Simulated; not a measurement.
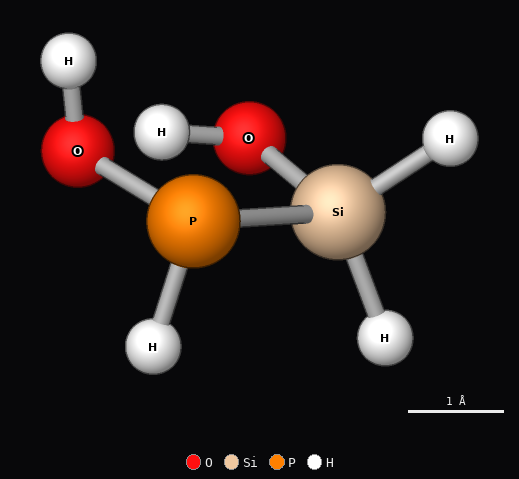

*The starting structure (ball-and-stick view, seen at a tilt).*

Bond lengths as drawn: H–O 1.04 to 1.08 Å, H–P 1.43 Å, H–Si 1.47 Å, O–P 1.81 Å, O–Si 1.72 Å and P–Si 2.28 Å.

SiPH$_{5}$O$_{2}$: nudged elastic band

System: SiPH$_{5}$O$_{2}$.
Method: RKS PBE/STO-3G.

It belongs to a series of runs on one base structure; here: band between the two ends.

### The input
```yaml
crystal:
  periodic: [false, false, false]
  atoms:
    - { symbol: O, position_ang: [-1.217255, 0.741746, -0.784419] }
    - { symbol: Si, position_ang: [0.436108, 1.020143, -0.412462] }
    - { symbol: P, position_ang: [0.885153, -0.803633, 0.877814] }
    - { symbol: O, position_ang: [-0.800037, -1.378022, 0.573118] }
    - { symbol: H, position_ang: [-1.313845, -0.206664, -0.28315] }
    - { symbol: H, position_ang: [0.642765, 2.266775, 0.330733] }
    - { symbol: H, position_ang: [1.305131, 1.107551, -1.592012] }
    - { symbol: H, position_ang: [1.383008, -1.555997, -0.230239] }
    - { symbol: H, position_ang: [-1.232529, -1.238199, 1.503616] }
basis:
  gaussian: { orbitals: STO-3G }
hamiltonian:
  xc: pbe
neb:
  order_check: false
  images: 7
  f_tol: 0.05
  max_iterations: 60
  final_atoms:
    - { symbol: O, position_ang: [-1.23423331, 0.86495996, -1.08273927] }
    - { symbol: Si, position_ang: [0.27563692, 1.17962592, -0.48668452] }
    - { symbol: P, position_ang: [0.2732568, -0.91907426, 0.60750394] }
    - { symbol: O, position_ang: [-1.25480559, -1.31246995, 0.0450775] }
    - { symbol: H, position_ang: [-1.42171873, -0.25106275, -0.5934554] }
    - { symbol: H, position_ang: [0.48512956, 2.21042145, 0.5406882] }
    - { symbol: H, position_ang: [1.44828692, 1.2129539, -1.37304308] }
    - { symbol: H, position_ang: [1.19609936, -1.97052176, 0.29184847] }
    - { symbol: H, position_ang: [0.32084707, -1.06113251, 2.03380316] }
  initial_path:
    images:
      - { positions_ang: [[-1.217255, 0.741746, -0.784419], [0.436108, 1.020143, -0.412462], [0.885153, -0.803633, 0.877814], [-0.800037, -1.378022, 0.573118], [-1.313845, -0.206664, -0.28315], [0.642765, 2.266775, 0.330733], [1.305131, 1.107551, -1.592012], [1.383008, -1.555997, -0.230239], [-1.232529, -1.238199, 1.503616]] }
      - { positions_ang: [[-1.15503724, 0.75654494, -0.90116951], [0.42891108, 1.02468928, -0.41847483], [0.77828172, -0.81043105, 0.85255402], [-0.8541291, -1.33843206, 0.63092252], [-1.37659596, -0.11756499, -0.43227612], [0.56078059, 2.26123373, 0.35900275], [1.37626353, 1.10775808, -1.53266377], [1.27582704, -1.58525824, -0.23516145], [-0.94580266, -1.34483969, 1.66026539]] }
      - { positions_ang: [[-1.09281948, 0.77134387, -1.01792001], [0.42171415, 1.02923556, -0.42448767], [0.67141045, -0.81722911, 0.82729404], [-0.90822119, -1.29884213, 0.68872705], [-1.43934691, -0.02846597, -0.58140224], [0.47879618, 2.25569246, 0.3872725], [1.44739605, 1.10796516, -1.47331555], [1.16864607, -1.61451947, -0.24008391], [-0.65907632, -1.45148038, 1.81691479]] }
      - { positions_ang: [[-1.03060172, 0.78614281, -1.13467052], [0.41451723, 1.03378184, -0.4305005], [0.56453917, -0.82402716, 0.80203406], [-0.96231329, -1.25925219, 0.74653157], [-1.50209787, 0.06063304, -0.73052837], [0.39681177, 2.25015119, 0.41554226], [1.51852858, 1.10817224, -1.41396732], [1.06146511, -1.64378071, -0.24500636], [-0.37234999, -1.55812107, 1.97356418]] }
      - { positions_ang: [[-0.96838396, 0.80094175, -1.25142102], [0.40732031, 1.03832812, -0.43651333], [0.45766789, -0.83082521, 0.77677408], [-1.01640538, -1.21966225, 0.80433609], [-1.56484882, 0.14973205, -0.87965449], [0.31482736, 2.24460992, 0.44381201], [1.58966111, 1.10837932, -1.35461909], [0.95428414, -1.67304194, -0.24992881], [-0.08562365, -1.66476175, 2.13021357]] }
      - { positions_ang: [[-1.0348463, 0.8169463, -1.20925058], [0.37439946, 1.07365257, -0.44905613], [0.41156512, -0.85288747, 0.73445655], [-1.07600544, -1.24286418, 0.61452144], [-1.5290663, 0.04953335, -0.80810472], [0.35740291, 2.2360628, 0.46803106], [1.55431756, 1.13452297, -1.35922509], [1.01473795, -1.7474119, -0.11448449], [0.01599403, -1.51385444, 2.10611097]] }
      - { positions_ang: [[-1.10130864, 0.83295085, -1.16708015], [0.34147862, 1.10897702, -0.46159893], [0.36546235, -0.87494974, 0.69213901], [-1.13560549, -1.2660661, 0.4247068], [-1.49328378, -0.05066535, -0.73655494], [0.39997846, 2.22751569, 0.49225011], [1.51897401, 1.16066661, -1.36383109], [1.07519175, -1.82178185, 0.02095983], [0.11761171, -1.36294713, 2.08200837]] }
      - { positions_ang: [[-1.16777098, 0.84895541, -1.12490971], [0.30855777, 1.14430147, -0.47414173], [0.31935957, -0.897012, 0.64982148], [-1.19520554, -1.28926803, 0.23489215], [-1.45750125, -0.15086405, -0.66500517], [0.44255401, 2.21896857, 0.51646915], [1.48363047, 1.18681026, -1.36843709], [1.13564556, -1.89615181, 0.15640415], [0.21922939, -1.21203982, 2.05790577]] }
      - { positions_ang: [[-1.23423331, 0.86495996, -1.08273927], [0.27563692, 1.17962592, -0.48668452], [0.2732568, -0.91907426, 0.60750394], [-1.25480559, -1.31246995, 0.0450775], [-1.42171873, -0.25106275, -0.5934554], [0.48512956, 2.21042145, 0.5406882], [1.44828692, 1.2129539, -1.37304308], [1.19609936, -1.97052176, 0.29184847], [0.32084707, -1.06113251, 2.03380316]] }
```

Run as:
```bash
dft run input.yaml --threads 1 --pin off --max-ram 2048MiB --backend cpu --events-out ev --progress --plain --runs-dir out
```

### The program's output
```
Engine: dft, aarch64-unknown-linux-gnu
Functional definition: PBE
  parameter kappa = 0.804
  parameter beta = 0.06672455060314922
  exchange = pbe_x(kappa = kappa, mu = beta*pi^2/3)
  correlation = pbe_c(beta = beta)
448 factors; integrals over basis functions are off by at most 1.0e-5 eV
mean field evaluation 1: about -21071.5760 eV, gradient 3.0e1 eV
mean field evaluation 2: about -20990.9462 eV, gradient 1.5e2 eV
mean field evaluation 4: about -21074.6603 eV, gradient 7.9e0 eV
mean field evaluation 8: about -21074.8209 eV, gradient 1.8e-1 eV
mean field -21074.82104337 eV, -774.4853883170 hartree, gradient 4.9e-5 eV, S^2 0.000000; 0 other end points of the search recorded, 0 dependent functions left out
the calculation of the forces begins
reference -21074.82106345 eV, -774.4853890551 hartree; 25, 25 occupied and 8, 8 virtual orbitals, 448 factors
449 factors; integrals over basis functions are off by at most 9.6e-6 eV
mean field evaluation 16: about -21065.2425 eV, gradient 4.6e1 eV
mean field evaluation 32: about -21073.2141 eV, gradient 1.5e-5 eV
mean field -21073.21408736 eV, -774.4263337728 hartree, gradient 1.5e-5 eV, S^2 0.000000; 0 other end points of the search recorded, 0 dependent functions left out
[... from here on the field's lines of each further geometry are left out, up to the last ...]
NEB iter   1: max|band force component| = 1.145e1 eV/Å  barrier→ = 6.2011 eV  barrier← = 4.5941 eV  Δτ_max = 0.2000 Å  (304 SCF iters)
NEB iter   2: max|band force component| = 5.260e0 eV/Å  barrier→ = 4.2557 eV  barrier← = 2.6488 eV  Δτ_max = 0.2000 Å  (204 SCF iters)
NEB iter   3: max|band force component| = 8.722e0 eV/Å  barrier→ = 3.6438 eV  barrier← = 2.0369 eV  Δτ_max = 0.1020 Å  (211 SCF iters)
NEB iter   4: max|band force component| = 1.420e0 eV/Å  barrier→ = 3.1935 eV  barrier← = 1.5865 eV  Δτ_max = 0.1699 Å  (188 SCF iters)
NEB iter   5: max|band force component| = 1.614e0 eV/Å  barrier→ = 2.9512 eV  barrier← = 1.3442 eV  Δτ_max = 0.0864 Å  (195 SCF iters)
NEB iter   6: max|band force component| = 1.361e0 eV/Å  barrier→ = 3.0384 eV  barrier← = 1.4314 eV  Δτ_max = 0.0851 Å  (189 SCF iters)
NEB iter   7: max|band force component| = 6.796e-1 eV/Å  barrier→ = 2.8991 eV  barrier← = 1.2922 eV  Δτ_max = 0.1713 Å  (190 SCF iters)
NEB iter   8: max|band force component| = 1.159e0 eV/Å  barrier→ = 3.0998 eV  barrier← = 1.4928 eV  Δτ_max = 0.0739 Å  (195 SCF iters)
NEB iter   9: max|band force component| = 5.234e-1 eV/Å  barrier→ = 3.0240 eV  barrier← = 1.4171 eV  Δτ_max = 0.0462 Å  (189 SCF iters)
NEB iter  10: max|band force component| = 3.065e-1 eV/Å  barrier→ = 3.0097 eV  barrier← = 1.4027 eV  CI = image 4  Δτ_max = 0.0368 Å  (186 SCF iters)
NEB iter  11: max|band force component| = 1.274e-1 eV/Å  barrier→ = 3.0066 eV  barrier← = 1.3996 eV  CI = image 4  Δτ_max = 0.0126 Å  (190 SCF iters)
the calculation of the forces begins
reference -21073.18243927 eV, -774.4251707270 hartree; 25, 25 occupied and 8, 8 virtual orbitals, 449 factors
449 factors; integrals over basis functions are off by at most 1.0e-5 eV
mean field evaluation 832: about -21071.6643 eV, gradient 7.5e0 eV
mean field -21071.81497188 eV, -774.3749172274 hartree, gradient 1.2e-5 eV, S^2 0.000000; 1 other end points of the search recorded, 0 dependent functions left out
the calculation of the forces begins
reference -21071.81499133 eV, -774.3749179421 hartree; 25, 25 occupied and 8, 8 virtual orbitals, 449 factors
NEB iter  12: max|band force component| = 3.430e-2 eV/Å  barrier→ = 3.0061 eV  barrier← = 1.3991 eV  CI = image 4  Δτ_max = 0.0000 Å  (345 SCF iters)
```

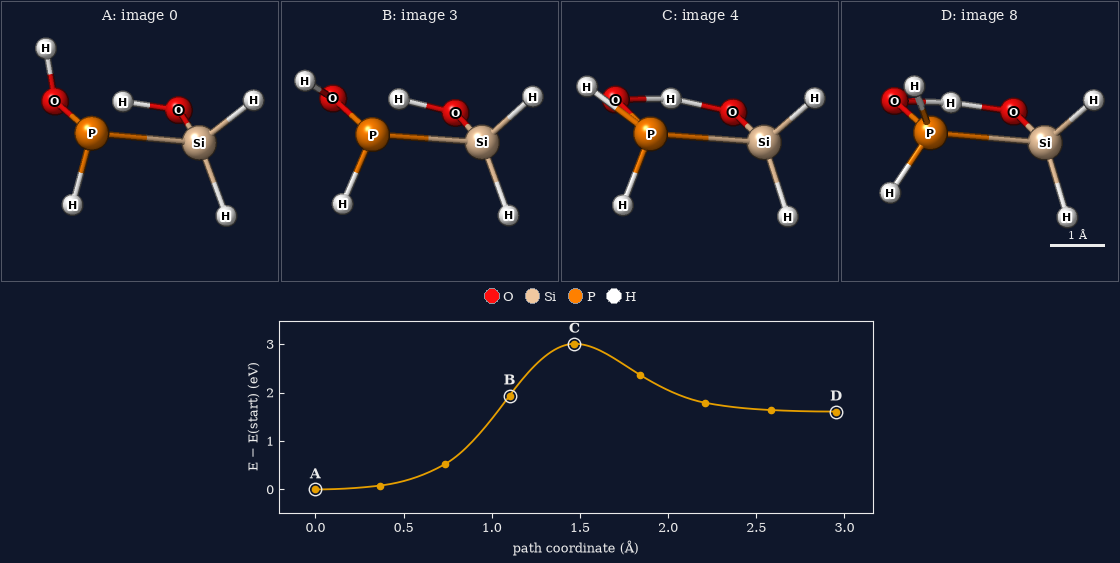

*Images of the last band (counted from 0; ball-and-stick, seen at a tilt) above the energy along the path; the line is a cubic interpolation that uses the forces.*

The highest image is number 4, 3.006 eV above the start and 1.399 eV above the end (the climbing image); the end lies 1.607 eV above the start. The path is 2.95 Å long. The band converged in 12 iterations.

```
Total energy: -21071.81499133 eV, -774.3749179421 hartree
Atom 0 at    -1.140632     0.806522    -1.003062 Å, force    -0.016679    -0.004851    -0.021116 eV/Å
Atom 1 at     0.397675     1.170971    -0.490247 Å, force    -0.000255    -0.000865     0.021888 eV/Å
Atom 2 at     0.500832    -0.780528     0.854777 Å, force     0.023536     0.006359    -0.019227 eV/Å
Atom 3 at    -1.171720    -1.185853     0.348364 Å, force     0.000880    -0.021897     0.020599 eV/Å
Atom 4 at    -1.383773    -0.204222    -0.340035 Å, force    -0.000204     0.032429    -0.017857 eV/Å
Atom 5 at     0.592709     2.353279     0.354182 Å, force     0.006628    -0.003207    -0.001412 eV/Å
Atom 6 at     1.478586     1.118306    -1.481024 Å, force    -0.004634     0.003963    -0.000077 eV/Å
Atom 7 at     1.223412    -1.725100     0.038603 Å, force     0.004286    -0.003923     0.004842 eV/Å
Atom 8 at    -0.408590    -1.599675     1.701441 Å, force    -0.013558    -0.008007     0.012362 eV/Å
Dipole moment:     0.480807    -0.033397     0.250995 e Å
this run last wrote the band of iteration 12 to [file]
```

### The last band as extended XYZ (Å, eV, eV/Å)
```
9
Properties=species:S:1:pos:R:3:forces:R:3 image=0 energy=-21074.82104
O    -1.2173    0.7417   -0.7844    0.0000  -0.0005  -0.0005
Si    0.4361    1.0201   -0.4125   -0.0041   0.0034  -0.0041
P     0.8852   -0.8036    0.8778    0.0082   0.0028   0.0042
O    -0.8000   -1.3780    0.5731   -0.0072  -0.0033   0.0017
H    -1.3138   -0.2067   -0.2832    0.0054   0.0033   0.0011
H     0.6428    2.2668    0.3307    0.0000  -0.0027  -0.0005
H     1.3051    1.1076   -1.5920   -0.0008  -0.0005   0.0027
H     1.3830   -1.5560   -0.2302   -0.0007  -0.0016  -0.0020
H    -1.2325   -1.2382    1.5036   -0.0008  -0.0008  -0.0026
9
Properties=species:S:1:pos:R:3:forces:R:3 image=1 energy=-21074.74151
O    -1.2007    0.7678   -0.8908   -0.0052  -0.0412   0.0778
Si    0.4444    1.0296   -0.4485    0.0124  -0.0507   0.0335
P     0.8541   -0.7634    0.8814    0.1352  -0.0541   0.0423
O    -0.8341   -1.3043    0.6079    0.1141  -0.0660  -0.0402
H    -1.3817   -0.0922   -0.2824    0.0412  -0.0369   0.0581
H     0.6251    2.2777    0.3033    0.0059  -0.0346  -0.0098
H     1.3611    1.1186   -1.5892   -0.0725  -0.0030  -0.0415
H     1.3406   -1.5878   -0.1811    0.1196   0.1134  -0.1083
H    -1.1203   -1.4923    1.5824   -0.3508   0.1732  -0.0118
9
Properties=species:S:1:pos:R:3:forces:R:3 image=2 energy=-21074.30014
O    -1.1998    0.7781   -0.9565   -0.0845  -0.0341   0.0093
Si    0.4334    1.0674   -0.4727    0.0675  -0.3216   0.0749
P     0.7652   -0.7166    0.8597    0.8360   0.0685   0.1213
O    -0.9248   -1.2636    0.6264    0.8872  -0.0904   0.5156
H    -1.4055   -0.0657   -0.3361   -0.0676   0.3112  -0.0251
H     0.6079    2.3087    0.3045   -0.0694  -0.1645  -0.1317
H     1.4171    1.1222   -1.5562   -0.1614   0.0899  -0.1519
H     1.2633   -1.6632   -0.0885    0.2853   0.3290  -0.4210
H    -0.8682   -1.6136    1.6024   -1.6931  -0.1880   0.0087
9
Properties=species:S:1:pos:R:3:forces:R:3 image=3 energy=-21072.88316
O    -1.1793    0.7728   -0.9777   -0.4658  -0.5150   0.2150
Si    0.4159    1.1197   -0.4780    0.2675  -0.7152   0.3049
P     0.6306   -0.7244    0.8486    1.7693   0.7804  -0.0541
O    -1.0636   -1.2518    0.5278    1.5496  -0.9807   2.3222
H    -1.3880   -0.1268   -0.3510    0.0050   1.0756  -0.3906
H     0.5968    2.3407    0.3298   -0.0986  -0.1588  -0.1715
H     1.4547    1.1187   -1.5115   -0.1693   0.1436  -0.1631
H     1.2320   -1.7066   -0.0018    0.1979   0.3111  -0.4573
H    -0.6106   -1.5886    1.5969   -3.0556   0.0590  -1.6056
9
Properties=species:S:1:pos:R:3:forces:R:3 image=4 energy=-21071.81497
O    -1.1406    0.8065   -1.0031   -0.0167  -0.0049  -0.0211
Si    0.3977    1.1710   -0.4902   -0.0003  -0.0009   0.0219
P     0.5008   -0.7805    0.8548    0.0235   0.0064  -0.0192
O    -1.1717   -1.1859    0.3484    0.0009  -0.0219   0.0206
H    -1.3838   -0.2042   -0.3400   -0.0002   0.0324  -0.0179
H     0.5927    2.3533    0.3542    0.0066  -0.0032  -0.0014
H     1.4786    1.1183   -1.4810   -0.0046   0.0040  -0.0001
H     1.2234   -1.7251    0.0386    0.0043  -0.0039   0.0048
H    -0.4086   -1.5997    1.7014   -0.0136  -0.0080   0.0124
9
Properties=species:S:1:pos:R:3:forces:R:3 image=5 energy=-21072.45462
O    -1.1351    0.8497   -1.0376    0.0705   0.4078  -0.1719
Si    0.3641    1.2298   -0.5205   -0.1310   0.3565  -0.1523
P     0.3565   -0.8209    0.8238   -0.9609  -0.3245  -0.2431
O    -1.2273   -1.1762    0.2464   -0.4586   0.1670  -0.6380
H    -1.3895   -0.2590   -0.3945   -0.0677  -0.2151  -0.2903
H     0.5695    2.3770    0.3624    0.1010   0.0861   0.0907
H     1.4889    1.1267   -1.4592    0.1211  -0.0497   0.1010
H     1.2268   -1.7322    0.1047   -0.1445  -0.1667   0.3353
H    -0.1653   -1.6411    1.8575    1.4701  -0.2614   0.9687
9
Properties=species:S:1:pos:R:3:forces:R:3 image=6 energy=-21073.03244
O    -1.1702    0.8815   -1.0572   -0.0687   0.1221  -0.0332
Si    0.3239    1.2510   -0.5209   -0.0649   0.0504   0.0404
P     0.2639   -0.8618    0.7692   -0.1830  -0.1034  -0.1351
O    -1.2623   -1.2316    0.1378   -0.1374  -0.0857  -0.2541
H    -1.4006   -0.2676   -0.4891   -0.0292   0.0267  -0.1749
H     0.5453    2.3971    0.3678    0.0437   0.0153   0.0469
H     1.4958    1.1171   -1.4042    0.0278  -0.0443   0.1123
H     1.2090   -1.7748    0.1793   -0.0984  -0.1344   0.1172
H     0.0838   -1.5570    2.0004    0.5101   0.1533   0.2805
9
Properties=species:S:1:pos:R:3:forces:R:3 image=7 energy=-21073.18242
O    -1.2238    0.8943   -1.0461   -0.0310   0.0230  -0.0005
Si    0.2874    1.2165   -0.4839   -0.0136  -0.0129   0.0365
P     0.2538   -0.8958    0.6780    0.0051  -0.0195  -0.0621
O    -1.2552   -1.2892    0.0498   -0.0127  -0.0224  -0.0529
H    -1.4088   -0.2533   -0.5711   -0.0041   0.0070  -0.0311
H     0.5146    2.3481    0.4252    0.0064  -0.0339   0.0346
H     1.4754    1.1074   -1.3471   -0.0078  -0.0116   0.0286
H     1.2114   -1.8653    0.2284   -0.0131  -0.0578   0.0236
H     0.2338   -1.3089    2.0497    0.0708   0.1280   0.0232
9
Properties=species:S:1:pos:R:3:forces:R:3 image=8 energy=-21073.21409
O    -1.2342    0.8650   -1.0827   -0.0001  -0.0030   0.0017
Si    0.2756    1.1796   -0.4867    0.0041   0.0030   0.0007
P     0.2733   -0.9191    0.6075   -0.0008   0.0015  -0.0011
O    -1.2548   -1.3125    0.0451   -0.0010   0.0005  -0.0010
H    -1.4217   -0.2511   -0.5935    0.0017   0.0014   0.0001
H     0.4851    2.2104    0.5407   -0.0014  -0.0022  -0.0015
H     1.4483    1.2130   -1.3730   -0.0028  -0.0011   0.0009
H     1.1961   -1.9705    0.2918    0.0004  -0.0002  -0.0001
H     0.3208   -1.0611    2.0338   -0.0001   0.0000   0.0004
```

### Results in brief

| quantity | value |
| --- | --- |
| outcome | converged |
| highest image above the start | 3.006 eV |
| highest image above the end | 1.399 eV |
| hardware | 1 thread of Arm Neoverse V2, 24 GiB of memory available, shared host |
| wall time | 2.1 min |
| peak memory | 0.09 GiB |

### Notes

Whether the highest image is a saddle point, and of what order, was not checked.
